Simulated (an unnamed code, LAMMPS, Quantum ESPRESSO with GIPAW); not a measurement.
# Melt-quench, DFT and GIPAW on a model silicate glass, part 2 of 3

LAMMPS, the unnamed code and Quantum ESPRESSO with GIPAW; PBE.

So far: A classical quench; DFT relaxation.

## (2) DFT relaxation (continued)

Level of this step: DFT, PBE, plane waves, PAW, scalar-relativistic, relaxation; PAW set soft_1 (unnamed code).

Step by step (22 of 64):

| step | energy less that of the first step (eV) | largest force component (eV/Å) | pressure (GPa) | volume (Å³) |
| --- | --- | --- | --- | --- |
| 1 | 0.0000 | 3.6338 | 7.03 | 395.15 |
| 4 | -2.6919 | 0.7150 | 0.53 | 412.05 |
| 7 | -3.1655 | 0.3121 | -0.21 | 423.41 |
| 10 | -3.5942 | 0.4219 | 0.11 | 422.86 |
| 13 | -3.7337 | 0.2390 | 0.12 | 421.56 |
| 16 | -3.7651 | 0.1732 | 0.18 | 424.50 |
| 19 | -3.7845 | 0.0763 | -0.03 | 429.02 |
| 22* | -4.0992 | 0.0150 | 0.96 | 428.83 |
| 25 | -4.2581 | 0.1175 | 0.01 | 450.01 |
| 28 | -4.2795 | 0.0624 | -0.01 | 452.72 |
| 31 | -4.2958 | 0.0591 | -0.03 | 449.87 |
| 34 | -4.3029 | 0.1287 | -0.03 | 449.56 |
| 37 | -4.3115 | 0.0483 | -0.01 | 448.44 |
| 40 | -4.3183 | 0.1070 | -0.06 | 448.56 |
| 43 | -4.3292 | 0.0576 | -0.04 | 448.31 |
| 46* | -4.4417 | 0.0211 | 0.23 | 448.01 |
| 49 | -4.4742 | 0.1322 | 0.00 | 450.70 |
| 52 | -4.4944 | 0.1564 | -0.08 | 453.95 |
| 55 | -4.5224 | 0.2666 | -0.24 | 455.77 |
| 58 | -4.5469 | 0.0656 | 0.05 | 453.36 |
| 61* | -4.5911 | 0.0233 | 0.12 | 453.55 |
| 64* | -4.6001 | 0.0212 | -0.01 | 455.16 |

Relaxation steps marked * repeat the geometry before them on a plane-wave basis chosen anew for their cell, so energy and pressure can jump there. Other such steps can lie between the rows shown. Relaxation steps 17, 20, 29, 44, 57, 59 were tried and not accepted.

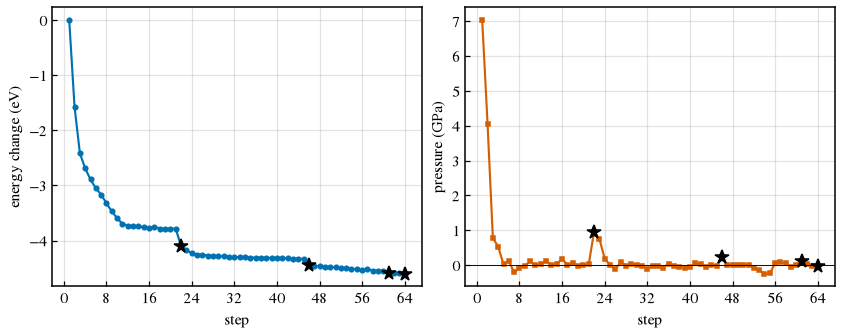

Energy and pressure along the relaxation. Stars mark steps on a basis chosen anew.

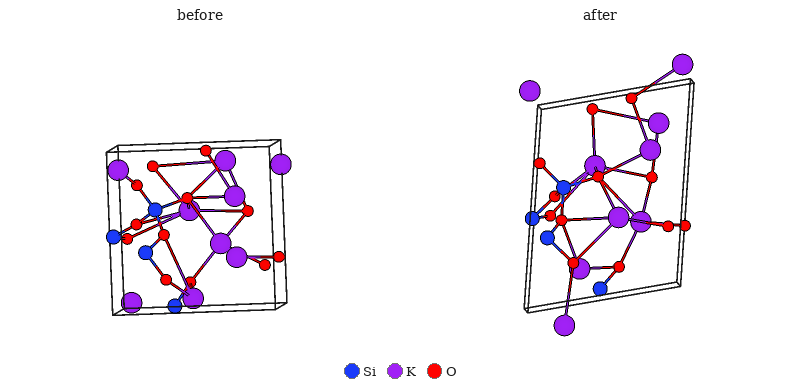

Before and after, at one scale. Bonds to atoms that aren't drawn are left out.

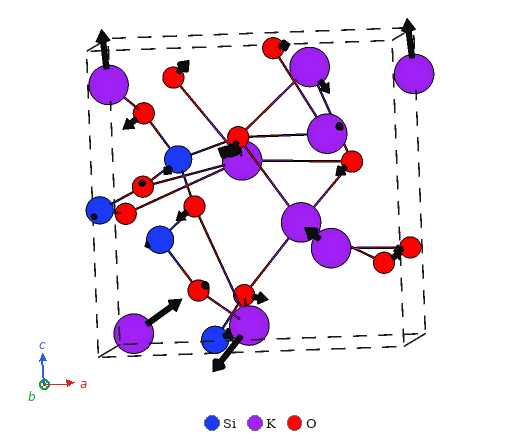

Displacements in the relaxation, scaled, measured against the changing cell; the longest in the cell stands for 2.73 Å. Bonds to atoms that aren't drawn are left out. Some periodic images of atoms are drawn too.

| cell as run | before | after | change |
| --- | --- | --- | --- |
| a (Å) | 7.338 | 7.068 | -3.7 % |
| b (Å) | 7.338 | 7.368 | +0.4 % |
| c (Å) | 7.338 | 9.174 | +25.0 % |
| α (°) | 90.00 | 88.23 | -2.0 % |
| β (°) | 90.00 | 76.01 | -15.5 % |
| γ (°) | 90.00 | 79.06 | -12.2 % |
| volume (Å³/atom) | 16.46 | 18.96 | +15.2 % |

The atoms that moved most (Å, as changes of fractional coordinates times the final cell):

| atom | dx | dy | dz | length |
| --- | --- | --- | --- | --- |
| K11 | -1.587 | -1.293 | -1.800 | 2.726 |
| K9 | 1.868 | 0.383 | 1.238 | 2.274 |
| K7 | -0.217 | -0.536 | 2.006 | 2.088 |
| O19 | -0.349 | -0.841 | -0.771 | 1.193 |
| K10 | -0.712 | 0.472 | 0.650 | 1.073 |
| O20 | 0.617 | 0.475 | 0.607 | 0.987 |
| K8 | -0.702 | -0.605 | 0.332 | 0.984 |
| O24 | -0.731 | 0.203 | -0.522 | 0.921 |

The relaxed structure:

```
Si K O
1.0
     6.96758    0.68514    0.97057
     0.68514    7.33596    0.08669
     0.97057    0.08669    9.12253
Si K O
4 8 12
Direct
  0.19656 0.43122 0.57821
  0.99253 0.81319 0.46067
  0.47017 0.94967 0.05634
  0.11809 0.16546 0.33584
  0.79107 0.69096 0.82366
  0.76130 0.19518 0.68463
  0.94268 0.96481 0.07644
  0.38535 0.79736 0.66861
  0.33520 0.55927 0.16352
  0.58272 0.09472 0.37393
  0.26743 0.25655 0.88728
  0.72058 0.56981 0.34496
  0.76572 0.85568 0.56361
  0.30322 0.10389 0.18668
  0.61616 0.07847 0.95539
  0.00918 0.75088 0.29200
  0.58917 0.78915 0.14512
  0.91181 0.23385 0.29047
  0.42134 0.39309 0.60219
  0.34166 0.86645 0.95472
  0.13589 0.65964 0.54782
  0.19933 0.32771 0.41519
  0.10599 0.99769 0.46354
  0.02983 0.37781 0.71841
```

## (3) Field gradients

Nuclei with spin above ½ feel the field gradient, which sets the width and offset of their lines. It is a ground-state property, so one SCF run gives it.

This step: DFT, PBE, plane waves, PAW, scalar-relativistic, field gradients; PAW set soft_1, on the relaxed atoms.

input.yaml reads:

```yaml
crystal:
  lattice:
    - [6.96758158, 0.68513691, 0.97056538]
    - [0.68513691, 7.33596496, 0.0866897]
    - [0.97056538, 0.0866897, 9.12252768]
  atoms:
    - { symbol: Si, position: [0.19655515, 0.43122158, 0.57820843] }
    - { symbol: Si, position: [-0.00746942, 0.81319021, 0.46067286] }
[... 16 atom lines left out ...]
    - { symbol: O, position: [0.42134469, 0.39308888, 0.60218535] }
    - { symbol: O, position: [0.34165522, 0.86644892, 0.95472237] }
    - { symbol: O, position: [0.13588727, 0.65963723, 0.54782456] }
    - { symbol: O, position: [0.19933146, 0.32771156, 0.41519076] }
    - { symbol: O, position: [0.10599394, 0.99768617, 0.46353944] }
    - { symbol: O, position: [0.029828, 0.37780915, 0.71841138] }
  symmetry: { detect: false }
kpoints:
  mp_grid: { grid: [2, 2, 2] }
scf:
  occupations: { method: fixed }
hamiltonian:
  xc: pbe
  pseudopotentials: { kind: paw, frozen_core: stored, paw: { folder: soft_1 } }
output:
  forces: true
  stress: true
  efg: { quadrupole_moments_barn: { K: 0.0603, O: -0.02558 } }
  write_density: true
  write_potential: true
  elf: true
  volumetric_format: npy
```

Command:

```bash
$ dft run input.yaml --threads 4 --pin off --max-ram 14336MiB --backend cpu --events-out ev --progress --plain --runs-dir out
```

Numbers of over 12 decimals in the logs are rounded to 6 here.

The program printed:

```text
[... set-up, SCF cycles and energies left out ...]
--- PAW observables at the nuclei: V_zz in 10²¹ V/m², potentials from the cell's mean, atoms counted from 1 ---
  atom   1  Si V_zz =    -3.833406   η = 0.7283   by run symmetry: not_imposed
            electrostatic potential = -1355.259956 V   contact ρ = none
  atom   2  Si V_zz =    -3.819896   η = 0.7209   by run symmetry: not_imposed
            electrostatic potential = -1355.434406 V   contact ρ = none
  atom   3  Si V_zz =    +4.414954   η = 0.1993   by run symmetry: not_imposed
            electrostatic potential = -1356.043195 V   contact ρ = none
  atom   4  Si V_zz =    -3.426719   η = 0.2852   by run symmetry: not_imposed
            electrostatic potential = -1354.747745 V   contact ρ = none
  atom   5  K  V_zz =    +5.034522   η = 0.5469   by run symmetry: not_imposed   C_q = +7.3406 MHz
            electrostatic potential = -2063.347204 V   contact ρ = none
  atom   6  K  V_zz =    -2.057835   η = 0.6852   by run symmetry: not_imposed   C_q = -3.0004 MHz
            electrostatic potential = -2064.119065 V   contact ρ = none
  atom   7  K  V_zz =    -3.724164   η = 0.4520   by run symmetry: not_imposed   C_q = -5.4300 MHz
            electrostatic potential = -2064.058626 V   contact ρ = none
  atom   8  K  V_zz =    -3.549753   η = 0.7481   by run symmetry: not_imposed   C_q = -5.1757 MHz
            electrostatic potential = -2063.241150 V   contact ρ = none
  atom   9  K  V_zz =    +3.898764   η = 0.5406   by run symmetry: not_imposed   C_q = +5.6846 MHz
            electrostatic potential = -2063.504912 V   contact ρ = none
  atom  10  K  V_zz =    -2.202173   η = 0.9187   by run symmetry: not_imposed   C_q = -3.2109 MHz
            electrostatic potential = -2063.550306 V   contact ρ = none
  atom  11  K  V_zz =    -5.860039   η = 0.4578   by run symmetry: not_imposed   C_q = -8.5442 MHz
            electrostatic potential = -2063.297819 V   contact ρ = none
  atom  12  K  V_zz =    -3.139971   η = 0.6007   by run symmetry: not_imposed   C_q = -4.5782 MHz
            electrostatic potential = -2064.000019 V   contact ρ = none
  atom  13  O  V_zz =    +4.794150   η = 0.2285   by run symmetry: not_imposed   C_q = -2.9653 MHz
            electrostatic potential = -620.077230 V   contact ρ = none
  atom  14  O  V_zz =    +9.269099   η = 0.1567   by run symmetry: not_imposed   C_q = -5.7331 MHz
            electrostatic potential = -618.903972 V   contact ρ = none
  atom  15  O  V_zz =    +4.361196   η = 0.3596   by run symmetry: not_imposed   C_q = -2.6975 MHz
            electrostatic potential = -620.645925 V   contact ρ = none
  atom  16  O  V_zz =    +4.729388   η = 0.2918   by run symmetry: not_imposed   C_q = -2.9252 MHz
            electrostatic potential = -620.566255 V   contact ρ = none
  atom  17  O  V_zz =    +4.199450   η = 0.4178   by run symmetry: not_imposed   C_q = -2.5975 MHz
            electrostatic potential = -620.496056 V   contact ρ = none
  atom  18  O  V_zz =    +4.703261   η = 0.1135   by run symmetry: not_imposed   C_q = -2.9091 MHz
            electrostatic potential = -620.116519 V   contact ρ = none
  atom  19  O  V_zz =    +4.279102   η = 0.1712   by run symmetry: not_imposed   C_q = -2.6467 MHz
            electrostatic potential = -620.066350 V   contact ρ = none
  atom  20  O  V_zz =    +4.762305   η = 0.4374   by run symmetry: not_imposed   C_q = -2.9456 MHz
            electrostatic potential = -620.368497 V   contact ρ = none
  atom  21  O  V_zz =    +8.485691   η = 0.2538   by run symmetry: not_imposed   C_q = -5.2486 MHz
            electrostatic potential = -618.818333 V   contact ρ = none
  atom  22  O  V_zz =    +9.237698   η = 0.1903   by run symmetry: not_imposed   C_q = -5.7137 MHz
            electrostatic potential = -618.647524 V   contact ρ = none
  atom  23  O  V_zz =    +7.674240   η = 0.5061   by run symmetry: not_imposed   C_q = -4.7467 MHz
            electrostatic potential = -618.730040 V   contact ρ = none
  atom  24  O  V_zz =    +4.732152   η = 0.1382   by run symmetry: not_imposed   C_q = -2.9269 MHz
            electrostatic potential = -620.249536 V   contact ρ = none
--- Band table (eV; the first three rows and the last of 8) ---
[...]
```

Elapsed: 11 s, on 4 threads of Arm Neoverse V1, shared host; peak memory 1.3 GiB.

The largest coupling is 8.5 MHz, on K11 (K[5]).

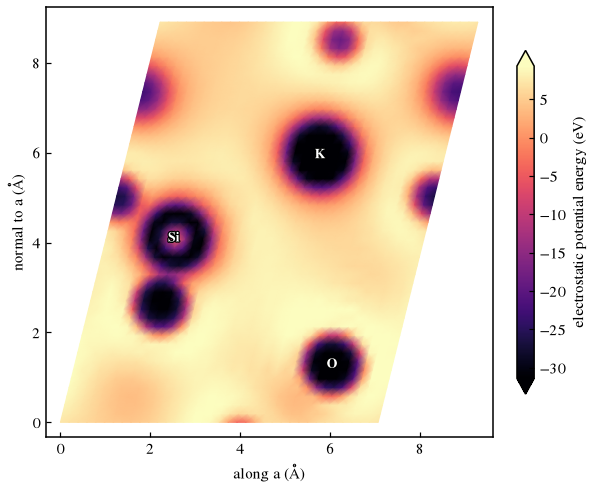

Electrostatic potential energy in the ac plane at fractional y = 0.789, with atoms of Si and K and O within 0.2 Å of it. With pseudopotentials it is smooth inside the atoms' cores, unlike the true potential. The map starts off the cell's origin, so that atoms lie inside it.

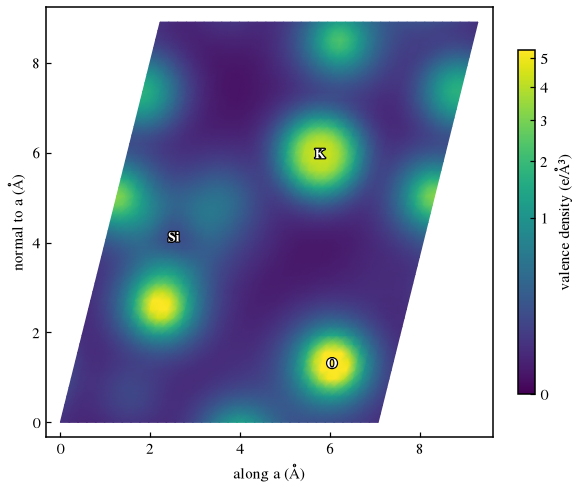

Valence density in the ac plane at fractional y = 0.789, with atoms of Si and K and O within 0.2 Å of it. It is the smooth field of the valence electrons, not physical close to the nuclei. The map starts off the cell's origin, so that atoms lie inside it. The colour scale is stretched toward low values.

## (4) The SCF step for GIPAW

The magnetic response is built on the occupied wave functions of its own program, converged tightly since errors pass straight into the currents.

A patched development version of Quantum ESPRESSO. The PAW files were made with ld1.x from the pslibrary 1.0.0 recipes, with GIPAW reconstruction switched on.

scf.in reads:

```
&control
  calculation = 'scf'
  prefix = 'x'
  outdir = './tmp/'
  pseudo_dir = './'
/
&system
  ibrav = 0
  nat = 24
  ntyp = 3
  ecutwfc = 50
  ecutrho = 330
  nbnd = 80
  nosym = .true.
/
&electrons
  conv_thr = 1.0d-09
  mixing_beta = 0.7
  electron_maxstep = 100
/
ATOMIC_SPECIES
  Si 28.085 Si.pbe-n-kjpaw_psl.1.0.0-gipaw.UPF
  K 39.098 K.pbe-spn-kjpaw_psl.1.0.0-gipaw.UPF
  O 15.999 O.pbe-n-kjpaw_psl.1.0.0-gipaw.UPF
CELL_PARAMETERS angstrom
  6.96758158 0.68513691 0.97056538
  0.68513691 7.33596496 0.08668970
  0.97056538 0.08668970 9.12252768
ATOMIC_POSITIONS crystal
  Si 0.19655515 0.43122158 0.57820843
  Si -0.00746942 0.81319021 0.46067286
  Si 0.47016543 0.94966916 0.05634145
  Si 0.11809153 0.16546078 0.33583534
  K 0.79106662 0.69096039 0.82365556
  K 0.76129566 0.19518318 0.68463467
  K 0.94267642 -0.03519371 1.07643629
  K 0.38535156 0.79735997 0.66860625
  K 0.33520321 0.55927454 0.16351911
  K 0.58271599 0.09472059 0.37392737
  K 0.26742561 0.25654734 -0.11271742
  K 0.72058135 0.56981480 0.34496200
  O 0.76572140 0.85568395 0.56360657
  O 0.30322131 0.10389459 0.18668364
  O 0.61615682 0.07846955 0.95538968
  O 1.00918125 0.75087633 0.29200085
  O 0.58917197 0.78915218 0.14511593
  O 0.91180658 0.23385366 0.29046956
  O 0.42134469 0.39308888 0.60218535
  O 0.34165522 0.86644892 0.95472237
  O 0.13588727 0.65963723 0.54782456
  O 0.19933146 0.32771156 0.41519076
  O 0.10599394 0.99768617 0.46353944
  O 0.02982800 0.37780915 0.71841138
K_POINTS automatic
  2 2 2 1 1 1
```

Command:

```bash
$ mpirun -np 4 pw.x -nk 2 -in scf.in > scf.out
```

The program printed:

```text
bravais-lattice index     =            0
     lattice parameter (alat)  =      13.3568  a.u.
     unit-cell volume          =    3071.5620 (a.u.)^3
     number of atoms/cell      =           24
     number of atomic types    =            3
     number of electrons       =       160.00
     number of Kohn-Sham states=           80
     kinetic-energy cutoff     =      50.0000  Ry
     charge density cutoff     =     330.0000  Ry
     scf convergence threshold =      1.0E-09
     mixing beta               =       0.7000
     number of iterations used =            8  plain     mixing
     Exchange-correlation= SLA-PW-PBX-PBC
                           (   1   4   3   4   0   0   0)
[...]
Si                4.00    28.08500     Si( 1.00)
     K                 9.00    39.09800     K ( 1.00)
     O                 6.00    15.99900     O ( 1.00)

     No symmetry found
[...]
number of k points=     4
[...]
Dense  grid:   310987 G-vectors     FFT dimensions: (  80,  81, 108)

     Smooth grid:   146637 G-vectors     FFT dimensions: (  64,  64,  80)

     Check: negative core charge=   -0.000003

     Initial potential from superposition of free atoms

     starting charge     159.8471, renormalised to     160.0000
     Starting wfcs are  128 randomized atomic wfcs

     Self-consistent Calculation

     iteration #  1     ecut=    50.00 Ry     beta= 0.70
     Davidson diagonalization with overlap
     ethr =  1.00E-02,  avg # of iterations =  2.0

     total energy              =   -1588.31904893 Ry
     estimated scf accuracy    <       7.56168965 Ry

     iteration #  2     ecut=    50.00 Ry     beta= 0.70
     Davidson diagonalization with overlap
     ethr =  4.73E-03,  avg # of iterations =  6.0

     total energy              =   -1591.34852810 Ry
     estimated scf accuracy    <      10.64992247 Ry

     iteration #  3     ecut=    50.00 Ry     beta= 0.70
     Davidson diagonalization with overlap
     ethr =  4.73E-03,  avg # of iterations = 10.0

     total energy              =   -1592.04515300 Ry
     estimated scf accuracy    <       1.35795204 Ry

     iteration #  4     ecut=    50.00 Ry     beta= 0.70
     Davidson diagonalization with overlap
     ethr =  8.49E-04,  avg # of iterations =  5.2

     total energy              =   -1593.12919247 Ry
     estimated scf accuracy    <       0.43457940 Ry

     iteration #  5     ecut=    50.00 Ry     beta= 0.70
     Davidson diagonalization with overlap
     ethr =  2.72E-04,  avg # of iterations =  3.5

     total energy              =   -1593.12644852 Ry
     estimated scf accuracy    <       0.08024387 Ry

     iteration #  6     ecut=    50.00 Ry     beta= 0.70
     Davidson diagonalization with overlap
     ethr =  5.02E-05,  avg # of iterations =  6.0

     total energy              =   -1593.17706083 Ry
     estimated scf accuracy    <       0.17956024 Ry

[...]
total energy              =   -1593.20599888 Ry
[...]
iteration # 22     ecut=    50.00 Ry     beta= 0.70
     Davidson diagonalization with overlap
     ethr =  3.94E-12,  avg # of iterations =  4.5

     total energy              =   -1593.20599888 Ry
     estimated scf accuracy    <          8.4E-09 Ry

     iteration # 23     ecut=    50.00 Ry     beta= 0.70
     Davidson diagonalization with overlap
     ethr =  3.94E-12,  avg # of iterations =  5.0

     total energy              =   -1593.20599888 Ry
     estimated scf accuracy    <          1.8E-09 Ry

     iteration # 24     ecut=    50.00 Ry     beta= 0.70
     Davidson diagonalization with overlap
     ethr =  1.11E-12,  avg # of iterations =  6.0

     End of self-consistent calculation
     [one-electron energies left out]

!    total energy              =   -1593.20599888 Ry
     total all-electron energy =    -13762.661776 Ry
     estimated scf accuracy    <          7.0E-10 Ry

     The total energy is the sum of the following terms:
     one-electron contribution =    -440.27281837 Ry
     hartree contribution      =     297.93260097 Ry
     xc contribution           =    -206.49118242 Ry
     ewald contribution        =    -543.80519453 Ry
     one-center paw contrib.   =    -700.56940454 Ry

     convergence has been achieved in  24 iterations
[...]
JOB DONE.
```

[end of part 2 of 3]

[Banner, clock, file and message-heading lines were taken out of the pw.x and gipaw.x logs.]

[Logs are printed without paths, hosts, clocks, repeated set-up lines and the standing remarks that a program may print on its own settings, such as how far it seeks lower states.]

[Hosts, paths, dates, database ids (printed as entryN), source tags and the programs' standing remarks are cut or masked in the printed files.]

[Where a shifted k mesh is named, it is that of the shielding runs; field gradients and relaxations by the unnamed code can have run on the unshifted mesh.]

[This study's Quantum ESPRESSO runs used a patched development version (8.0dev).]
